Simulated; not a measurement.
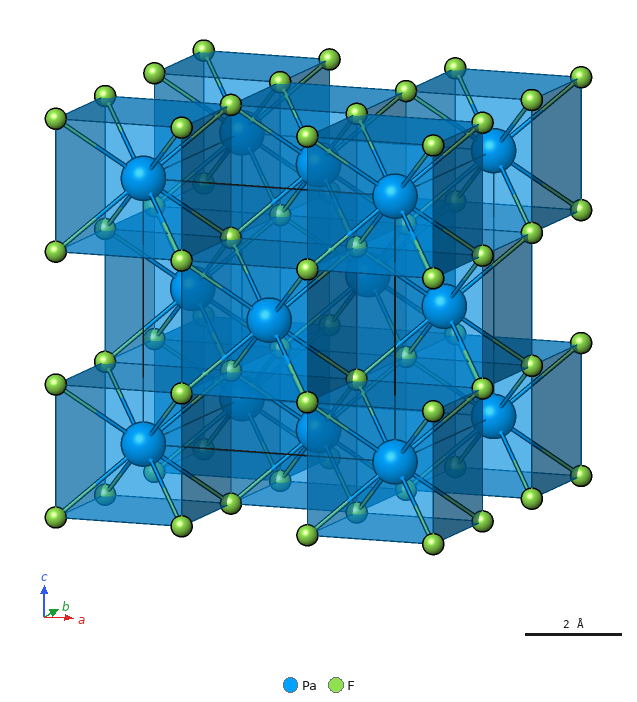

Fig. 1: The structure as given in the input (polyhedral view of the cell 4 times as large as that of the calculation, set on its symmetry axes, seen slightly off an axis; polyhedra are completed across the faces of the cell).

# PaF2: single-point calculation (part 1 of 2)

System: PaF2 (3 atoms in the cell).
Method: DFT, PBEsol, plane waves, PAW, spin-polarised.

The structure was built on a prototype by a generator; it need not be a known phase. Figures and captions count atoms from 1; the log counts them from 0 in places.

## What the program printed
```
band count auto-derived: 23 (N_el = 27.0; filled up to band 14; 19 by the electrons, moments and atoms)
Engine: dft, x86_64-unknown-linux-gnu
Pseudopotentials: kind: paw
Pseudopotential: Pa, paw, valence charge 13, recommended cutoff 420 eV (normal), Pa.paw
Pseudopotential: F, paw, valence charge 7, recommended cutoff 420 eV (normal), F.paw
Functional definition: PBEsol
  exchange = pbesol_x
  correlation = pbesol_c
Crystal: 3 atoms, lattice volume = 45.939 Å³
Basis set: ecut = 600.0110667240353 eV, 1471 PW (Γ), exchange–correlation on 72×72×72 points (8 copies of the dense FFT grid, shifted against one another)
Bands: 23, of which v1, the nominal top of the filled ones, is band 14 counted from 1 (13 counted from 0)
Symmetry: 48 space group operations
Space group: Fm-3m (ITA 225), of the structure as read, at distance tolerance 3.6e-5 Å
Magnetic group: BNS 225.116 (UNI 1618), of the structure as read, at distance tolerance 3.6e-5 Å
k-points: 47 of 1000
Non-local potential: Pa, projectors of the file, l = 0: 3, l = 1: 2, l = 2: 2, l = 3: 3
Non-local potential: F, projectors of the file, l = 0: 2, l = 1: 2, l = 2: 1
PAW form: soft (Blöchl's): semilocal exchange-correlation on the pseudo side does not see the compensation charge
PAW frozen core: Pa, regenerated for the run's functional, and the local potential with it (the file was generated under x = pbe(κ = 0.804, μ = 0.2195149727645171), c = pbe(β = 0.06672455060314922))
PAW frozen core: F, regenerated for the run's functional, and the local potential with it (the file was generated under x = pbe(κ = 0.804, μ = 0.2195149727645171), c = pbe(β = 0.06672455060314922))
PAW one-centre angular grid: Pa, 590 points (default); XC on 64 Gauss nodes
PAW one-centre angular grid: F, 110 points (default); XC on 64 Gauss nodes
Initial density: superposition of atomic densities (chi_scale 0.1, normalization cell, long waves kept (reshape's long-wave potential 0.00 eV rms))
Starting moments: Σ|m| = 2 μB on 1 of 3 sites
Initial wavefunctions: pseudopotential atomic-orbital guess
Functional: x = pbesol(κ = 0.804, μ = 0.12345679012345678), c = pbesol(β = 0.046)
SCF iter   1: F=—  HF=-15071.471884 eV  |F-HF|=—  |Δ(HF+E_count)|=         —  Δρ=9.58e-2 (↑9.58e-2 ↓9.42e-2)  dr2=1.51e1  dr2_m=3.94e-2  M=1.466 μB ∫|m|=1.550 μB  β_m=0.75  ethr=3.10e-3  ⟨swp⟩=6.0  Hψ=10501  notcnv=0
Mixer restart at iter 1: flushing history
preconditioner: auto → Kerker (q_TF=auto, 2.497 Å⁻¹)  [metal: Δε(μ)=0.002 eV  Ē_g=13.987 eV  σ=0.050 eV  W_gap=0.02  n_scr=14 (ndim 2)  ℏωp=27.4 eV  f_vac=0.000  D(μ)=9.54/eV (n_scr^D=168)]
spin=Collinear: Kerker preconditioning applied to the charge; magnetization (m = ρ↑ − ρ↓) channel mixes plain (no charge-response kernel on spin).
SCF iter   2: F=—  HF=-15069.844033 eV  |F-HF|=—  |Δ(HF+E_count)|=    1.63e0  Δρ=5.33e-2 (↑5.09e-2 ↓5.33e-2)  dr2=5.76e0  dr2_m=8.86e-3  M=1.310 μB ∫|m|=1.367 μB  β_m=0.80  ethr=3.10e-3  ⟨swp⟩=2.0  Hψ=4680  notcnv=0  defer=251  κ⁻¹=1.0e0(r=1)
SCF iter   3: F=—  HF=-15069.425021 eV  |F-HF|=—  |Δ(HF+E_count)|=   4.19e-1  Δρ=2.09e-2 (↑2.09e-2 ↓1.94e-2)  dr2=1.08e0  dr2_m=1.51e-3  M=1.149 μB ∫|m|=1.177 μB  β_m=0.80  ethr=3.10e-3  ⟨swp⟩=2.3  Hψ=4680  notcnv=0  defer=244  κ⁻¹=1.0e0(r=1)
SCF iter   4: F=—  HF=-15069.521927 eV  |F-HF|=—  |Δ(HF+E_count)|=   9.69e-2  Δρ=1.85e-2 (↑1.85e-2 ↓1.81e-2)  dr2=6.98e-1  dr2_m=3.77e-4  M=1.139 μB ∫|m|=1.178 μB  β_m=0.80  ethr=3.10e-3  ⟨swp⟩=2.2  Hψ=3580  notcnv=0  defer=194  κ⁻¹=1.0e0(r=1)
SCF iter   5: F=—  HF=-15069.587548 eV  |F-HF|=—  |Δ(HF+E_count)|=   6.56e-2  Δρ=1.26e-2 (↑1.26e-2 ↓1.25e-2)  dr2=2.15e-1  dr2_m=5.80e-4  M=1.186 μB ∫|m|=1.219 μB  β_m=0.80  ethr=2.58e-3  ⟨swp⟩=2.3  Hψ=3812  notcnv=0  defer=185  κ⁻¹=1.0e0(r=1)
SCF iter   6: F=—  HF=-15069.534285 eV  |F-HF|=—  |Δ(HF+E_count)|=   5.33e-2  Δρ=7.05e-3 (↑6.86e-3 ↓7.05e-3)  dr2=4.90e-2  dr2_m=2.86e-4  M=1.231 μB ∫|m|=1.250 μB  β_m=0.80  ethr=7.97e-4  ⟨swp⟩=2.5  Hψ=4587  notcnv=0  defer=171  κ⁻¹=1.0e0(r=1)
SCF iter   7: F=—  HF=-15069.507719 eV  |F-HF|=—  |Δ(HF+E_count)|=   2.66e-2  Δρ=4.39e-3 (↑4.39e-3 ↓4.30e-3)  dr2=1.88e-2  dr2_m=8.65e-5  M=1.249 μB ∫|m|=1.262 μB  β_m=0.80  ethr=1.81e-4  ⟨swp⟩=3.1  Hψ=4173  notcnv=0  defer=170  κ⁻¹=1.0e0(r=1)
SCF iter   8: F=—  HF=-15069.505304 eV  |F-HF|=—  |Δ(HF+E_count)|=   2.41e-3  Δρ=3.37e-3 (↑3.37e-3 ↓3.08e-3)  dr2=1.14e-2  dr2_m=6.02e-5  M=1.247 μB ∫|m|=1.260 μB  β_m=0.80  ethr=6.96e-5  ⟨swp⟩=2.3  Hψ=3086  notcnv=0  defer=170  κ⁻¹=1.0e0(r=1)
SCF iter   9: F=—  HF=-15069.511086 eV  |F-HF|=—  |Δ(HF+E_count)|=   5.78e-3  Δρ=2.81e-3 (↑2.81e-3 ↓2.49e-3)  dr2=9.18e-3  dr2_m=4.06e-5  M=1.238 μB ∫|m|=1.250 μB  β_m=0.80  ethr=4.22e-5  ⟨swp⟩=2.0  Hψ=2798  notcnv=0  defer=170  κ⁻¹=1.0e0(r=1)
SCF iter  10: F=—  HF=-15069.518732 eV  |F-HF|=—  |Δ(HF+E_count)|=   7.65e-3  Δρ=2.17e-3 (↑2.17e-3 ↓2.05e-3)  dr2=7.28e-3  dr2_m=5.36e-6  M=1.229 μB ∫|m|=1.241 μB  β_m=0.80  ethr=3.40e-5  ⟨swp⟩=2.0  Hψ=2785  notcnv=0  defer=170  κ⁻¹=1.0e0(r=1)
SCF iter  11: F=—  HF=-15069.528708 eV  |F-HF|=—  |Δ(HF+E_count)|=   9.98e-3  Δρ=1.61e-3 (↑1.54e-3 ↓1.61e-3)  dr2=6.02e-3  dr2_m=1.22e-6  M=1.216 μB ∫|m|=1.228 μB  β_m=0.80  ethr=2.70e-5  ⟨swp⟩=2.3  Hψ=3309  notcnv=0  defer=167  κ⁻¹=1.0e0(r=1)
SCF iter  12: F=—  HF=-15069.532091 eV  |F-HF|=—  |Δ(HF+E_count)|=   3.38e-3  Δρ=1.35e-3 (↑1.35e-3 ↓1.32e-3)  dr2=4.89e-3  dr2_m=7.77e-7  M=1.209 μB ∫|m|=1.222 μB  β_m=0.80  ethr=2.23e-5  ⟨swp⟩=2.0  Hψ=2836  notcnv=0  defer=167  κ⁻¹=1.0e0(r=1)
SCF iter  13: F=—  HF=-15069.536161 eV  |F-HF|=—  |Δ(HF+E_count)|=   4.07e-3  Δρ=1.39e-3 (↑1.39e-3 ↓1.18e-3)  dr2=2.75e-3  dr2_m=3.50e-5  M=1.171 μB ∫|m|=1.192 μB  β_m=0.80  ethr=1.81e-5  ⟨swp⟩=2.0  Hψ=4189  notcnv=0  defer=167  κ⁻¹=1.0e0(r=1)
SCF iter  14: F=—  HF=-15069.535804 eV  |F-HF|=—  |Δ(HF+E_count)|=   3.56e-4  Δρ=1.13e-3 (↑1.13e-3 ↓1.11e-3)  dr2=2.00e-3  dr2_m=3.25e-6  M=1.164 μB ∫|m|=1.188 μB  β_m=0.80  ethr=1.02e-5  ⟨swp⟩=1.2  Hψ=2359  notcnv=0  defer=167  κ⁻¹=1.0e0(r=1)
SCF iter  15: F=—  HF=-15069.534038 eV  |F-HF|=—  |Δ(HF+E_count)|=   1.77e-3  Δρ=7.82e-4 (↑7.82e-4 ↓7.36e-4)  dr2=6.54e-4  dr2_m=1.28e-5  M=1.147 μB ∫|m|=1.179 μB  β_m=0.80  ethr=7.39e-6  ⟨swp⟩=2.0  Hψ=4157  notcnv=0  defer=167  κ⁻¹=1.0e0(r=1)
SCF iter  16: F=—  HF=-15069.533824 eV  |F-HF|=—  |Δ(HF+E_count)|=   2.14e-4  Δρ=7.16e-4 (↑7.16e-4 ↓5.77e-4)  dr2=4.73e-4  dr2_m=1.38e-5  M=1.149 μB ∫|m|=1.181 μB  β_m=0.80  ethr=2.42e-6  ⟨swp⟩=1.6  Hψ=2315  notcnv=0  defer=167  κ⁻¹=1.0e0(r=1)
SCF iter  17: F=—  HF=-15069.534088 eV  |F-HF|=—  |Δ(HF+E_count)|=   2.64e-4  Δρ=6.37e-4 (↑6.37e-4 ↓4.91e-4)  dr2=3.98e-4  dr2_m=8.84e-6  M=1.155 μB ∫|m|=1.185 μB  β_m=0.80  ethr=1.75e-6  ⟨swp⟩=1.0  Hψ=2162  notcnv=0  defer=167  κ⁻¹=1.0e0(r=1)
SCF iter  18: F=—  HF=-15069.534530 eV  |F-HF|=—  |Δ(HF+E_count)|=   4.42e-4  Δρ=5.51e-4 (↑5.51e-4 ↓4.14e-4)  dr2=3.58e-4  dr2_m=4.99e-6  M=1.163 μB ∫|m|=1.190 μB  β_m=0.80  ethr=1.47e-6  ⟨swp⟩=1.0  Hψ=2162  notcnv=0  defer=167  κ⁻¹=1.0e0(r=1)
SCF iter  19: F=—  HF=-15069.534765 eV  |F-HF|=—  |Δ(HF+E_count)|=   2.35e-4  Δρ=5.01e-4 (↑5.01e-4 ↓3.83e-4)  dr2=3.25e-4  dr2_m=3.40e-6  M=1.167 μB ∫|m|=1.192 μB  β_m=0.80  ethr=1.33e-6  ⟨swp⟩=1.0  Hψ=2162  notcnv=0  defer=167  κ⁻¹=1.0e0(r=1)
SCF iter  20: F=—  HF=-15069.535564 eV  |F-HF|=—  |Δ(HF+E_count)|=   7.98e-4  Δρ=3.92e-4 (↑3.92e-4 ↓3.08e-4)  dr2=3.04e-4  dr2_m=1.21e-6  M=1.181 μB ∫|m|=1.202 μB  β_m=0.80  ethr=1.20e-6  ⟨swp⟩=2.0  Hψ=3426  notcnv=0  defer=167  κ⁻¹=1.0e0(r=1)
SCF iter  21: F=—  HF=-15069.535475 eV  |F-HF|=—  |Δ(HF+E_count)|=   8.90e-5  Δρ=3.96e-4 (↑3.96e-4 ↓3.03e-4)  dr2=2.79e-4  dr2_m=1.58e-6  M=1.178 μB ∫|m|=1.200 μB  β_m=0.80  ethr=1.13e-6  ⟨swp⟩=1.0  Hψ=2202  notcnv=0  defer=167  κ⁻¹=1.0e0(r=1)
SCF iter  22: F=—  HF=-15069.535294 eV  |F-HF|=—  |Δ(HF+E_count)|=   1.81e-4  Δρ=4.03e-4 (↑4.03e-4 ↓3.12e-4)  dr2=2.30e-4  dr2_m=1.97e-6  M=1.174 μB ∫|m|=1.197 μB  β_m=0.80  ethr=1.03e-6  ⟨swp⟩=1.0  Hψ=2162  notcnv=0  defer=167  κ⁻¹=1.0e0(r=1)
SCF iter  23: F=—  HF=-15069.535300 eV  |F-HF|=—  |Δ(HF+E_count)|=   5.53e-6  Δρ=3.96e-4 (↑3.96e-4 ↓3.09e-4)  dr2=2.05e-4  dr2_m=1.96e-6  M=1.173 μB ∫|m|=1.196 μB  β_m=0.80  ethr=8.52e-7  ⟨swp⟩=1.0  Hψ=2170  notcnv=0  defer=167  κ⁻¹=1.0e0(r=1)
SCF iter  24: F=—  HF=-15069.535434 eV  |F-HF|=—  |Δ(HF+E_count)|=   1.35e-4  Δρ=3.61e-4 (↑3.61e-4 ↓2.92e-4)  dr2=1.43e-4  dr2_m=1.70e-6  M=1.174 μB ∫|m|=1.196 μB  β_m=0.80  ethr=7.59e-7  ⟨swp⟩=1.7  Hψ=2277  notcnv=0  defer=167  κ⁻¹=1.0e0(r=1)
SCF iter  25: F=—  HF=-15069.535616 eV  |F-HF|=—  |Δ(HF+E_count)|=   1.81e-4  Δρ=3.12e-4 (↑3.12e-4 ↓2.60e-4)  dr2=1.03e-4  dr2_m=1.23e-6  M=1.176 μB ∫|m|=1.198 μB  β_m=0.80  ethr=5.28e-7  ⟨swp⟩=1.8  Hψ=2306  notcnv=0  defer=167  κ⁻¹=1.0e0(r=1)
SCF iter  26: F=—  HF=-15069.535918 eV  |F-HF|=—  |Δ(HF+E_count)|=   3.03e-4  Δρ=2.03e-4 (↑2.03e-4 ↓1.86e-4)  dr2=5.29e-5  dr2_m=3.60e-7  M=1.182 μB ∫|m|=1.202 μB  β_m=0.80  ethr=3.83e-7  ⟨swp⟩=2.0  Hψ=3471  notcnv=0  defer=167  κ⁻¹=1.0e0(r=1)
SCF iter  27: F=—  HF=-15069.536023 eV  |F-HF|=—  |Δ(HF+E_count)|=   1.04e-4  Δρ=1.40e-4 (↑1.40e-4 ↓1.36e-4)  dr2=3.36e-5  dr2_m=1.07e-7  M=1.185 μB ∫|m|=1.204 μB  β_m=0.80  ethr=1.96e-7  ⟨swp⟩=2.1  Hψ=3281  notcnv=0  defer=167  κ⁻¹=1.0e0(r=1)
SCF iter  28: F=—  HF=-15069.536086 eV  |F-HF|=—  |Δ(HF+E_count)|=   6.32e-5  Δρ=7.31e-5 (↑7.31e-5 ↓7.31e-5)  dr2=1.89e-5  dr2_m=6.11e-9  M=1.190 μB ∫|m|=1.207 μB  β_m=0.80  ethr=1.24e-7  ⟨swp⟩=2.0  Hψ=3490  notcnv=0  defer=167  κ⁻¹=1.0e0(r=1)
SCF iter  29: F=—  HF=-15069.536087 eV  |F-HF|=—  |Δ(HF+E_count)|=   1.24e-6  Δρ=5.98e-5 (↑5.90e-5 ↓5.98e-5)  dr2=1.43e-5  dr2_m=3.39e-9  M=1.191 μB ∫|m|=1.208 μB  β_m=0.80  ethr=7.01e-8  ⟨swp⟩=1.4  Hψ=2230  notcnv=0  defer=167  κ⁻¹=1.0e0(r=1)
SCF iter  30: F=—  HF=-15069.536073 eV  |F-HF|=—  |Δ(HF+E_count)|=   1.36e-5  Δρ=5.96e-5 (↑5.96e-5 ↓5.29e-5)  dr2=8.18e-6  dr2_m=1.11e-8  M=1.193 μB ∫|m|=1.210 μB  β_m=0.80  ethr=5.30e-8  ⟨swp⟩=2.0  Hψ=3431  notcnv=0  defer=167  κ⁻¹=1.0e0(r=1)
SCF iter  31: F=—  HF=-15069.536073 eV  |F-HF|=—  |Δ(HF+E_count)|=   9.78e-7  Δρ=5.79e-5 (↑5.79e-5 ↓5.13e-5)  dr2=7.16e-6  dr2_m=1.06e-8  M=1.193 μB ∫|m|=1.210 μB  β_m=0.80  ethr=3.03e-8  ⟨swp⟩=1.0  Hψ=2170  notcnv=0  defer=167  κ⁻¹=1.0e0(r=1)
SCF iter  32: F=—  HF=-15069.536070 eV  |F-HF|=—  |Δ(HF+E_count)|=   2.89e-6  Δρ=5.80e-5 (↑5.80e-5 ↓4.59e-5)  dr2=4.41e-6  dr2_m=3.18e-8  M=1.194 μB ∫|m|=1.211 μB  β_m=0.80  ethr=2.65e-8  ⟨swp⟩=1.1  Hψ=2173  notcnv=0  defer=167  κ⁻¹=1.0e0(r=1)
SCF iter  33: F=—  HF=-15069.536072 eV  |F-HF|=—  |Δ(HF+E_count)|=   1.96e-6  Δρ=5.31e-5 (↑5.31e-5 ↓4.37e-5)  dr2=3.82e-6  dr2_m=1.95e-8  M=1.194 μB ∫|m|=1.210 μB  β_m=0.80  ethr=1.63e-8  ⟨swp⟩=1.0  Hψ=2162  notcnv=0  defer=167  κ⁻¹=1.0e0(r=1)
SCF iter  34: F=—  HF=-15069.536082 eV  |F-HF|=—  |Δ(HF+E_count)|=   9.94e-6  Δρ=3.57e-5 (↑3.54e-5 ↓3.57e-5)  dr2=1.49e-6  dr2_m=6.59e-10  M=1.193 μB ∫|m|=1.210 μB  β_m=0.80  ethr=1.42e-8  ⟨swp⟩=2.0  Hψ=3463  notcnv=0  defer=167  κ⁻¹=1.0e0(r=1)
SCF iter  35: F=—  HF=-15069.536083 eV  |F-HF|=—  |Δ(HF+E_count)|=   1.02e-6  Δρ=3.19e-5 (↑3.19e-5 ↓3.08e-5)  dr2=1.12e-6  dr2_m=7.87e-10  M=1.193 μB ∫|m|=1.210 μB  β_m=0.80  ethr=5.53e-9  ⟨swp⟩=1.6  Hψ=2268  notcnv=0  defer=167  κ⁻¹=1.0e0(r=1)
SCF iter  36: F=—  HF=-15069.536084 eV  |F-HF|=—  |Δ(HF+E_count)|=   1.16e-6  Δρ=1.92e-5 (↑1.90e-5 ↓1.92e-5)  dr2=4.24e-7  dr2_m=2.10e-10  M=1.192 μB ∫|m|=1.209 μB  β_m=0.80  ethr=4.16e-9  ⟨swp⟩=2.0  Hψ=3466  notcnv=0  defer=167  κ⁻¹=1.0e0(r=1)
SCF iter  37: F=—  HF=-15069.536084 eV  |F-HF|=—  |Δ(HF+E_count)|=   6.27e-8  Δρ=1.62e-5 (↑1.61e-5 ↓1.62e-5)  dr2=3.40e-7  dr2_m=1.80e-11  M=1.192 μB ∫|m|=1.209 μB  β_m=0.80  ethr=1.57e-9  ⟨swp⟩=1.0  Hψ=2162  notcnv=0  defer=167  κ⁻¹=1.0e0(r=1)
SCF iter  38: F=—  HF=-15069.536084 eV  |F-HF|=—  |Δ(HF+E_count)|=   1.17e-7  Δρ=5.93e-6 (↑5.93e-6 ↓4.85e-6)  dr2=5.75e-8  dr2_m=4.56e-10  M=1.192 μB ∫|m|=1.209 μB  β_m=0.80  ethr=1.26e-9  ⟨swp⟩=2.4  Hψ=3330  notcnv=0  defer=167  κ⁻¹=1.0e0(r=1)
SCF iter  39: F=-15069.536084 eV  HF=-15069.536084 eV  |F-HF|=7.87e-9  |Δ(HF+E_count)|=   1.37e-8  Δρ=5.45e-6 (↑5.45e-6 ↓5.35e-6)  dr2=3.90e-8  dr2_m=1.56e-11  M=1.192 μB ∫|m|=1.209 μB  ethr=2.13e-10  ⟨swp⟩=12.2  Hψ=12971  notcnv=0
SCF 1 converged in 39 iterations: F = -15069.536084 eV  dr2 = 3.90e-8
  greatest PAW one-centre occupation: 0.984 electrons in one spin orbital (limit 2), on the Pa atom at site 0 (counted from 0), in its partial waves of l = 0
```

The run behind this (3 atoms in its input) took 3.3 s of wall time on 4 threads of AMD EPYC 9R45 (Zen 5), with a peak memory of 0.57 GiB. Launch command: `dft run input.yaml --threads 4 --pin off --max-ram 4096MiB --backend cpu --events-out ev --progress --plain --runs-dir out`. The host was shared, so the time is rough. The program was a development build.
